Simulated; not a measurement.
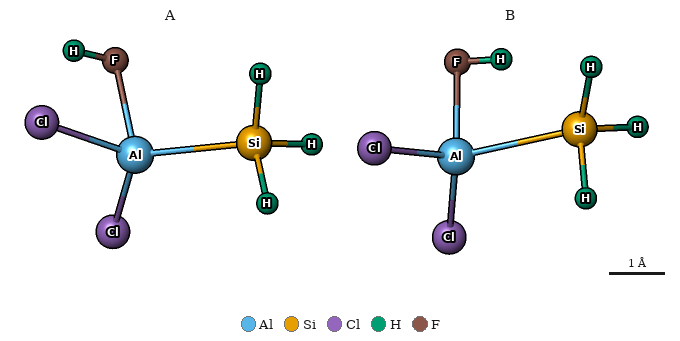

Two geometries of AlSiH₄Cl₂F (started from a transition state, displaced along its imaginary mode), drawn at one scale. One is the start of a relaxation, the other its converged end. The picture is a ball-and-stick view, seen at a tilt.

All numbers below come from RKS PBE0-D4/def2-TZVP. Settings: force threshold 0.005 eV/Å; at most 200 steps.

Question: Which of the two is the end point?

Answer: Structure A is the relaxed one. Over 29 accepted moves (33 points after the start) the energy falls by 0.553 eV. The largest force component goes from 3.9 to 0.0026 eV/Å. The line search rejected the trial steps at points 11, 13, 19, 26 of the run, counted from 0. An H atom moves most after the best rigid fit: 1.63 Å. Largest moves by element: H 1.63 Å, Cl 0.63 Å, Si 0.40 Å, Al 0.37 Å, F 0.11 Å. Near-neighbour distances that change, for instance: F–H 0.882 → 0.954 Å, Al–Cl 2.106 → 2.165 Å, Al–Si 2.464 → 2.428 Å, Al–F 2.002 → 2.036 Å. Bond angles that change, for instance: Cl–Al–F 106.6° → 83.0°, Si–Al–F 87.7° → 106.5°, Al–Si–H 93.4° → 110.1°. Among other motions, groups turn about Al–F by about 125°. The run took 76 s on 8 threads of Arm Neoverse V1, on a shared host.
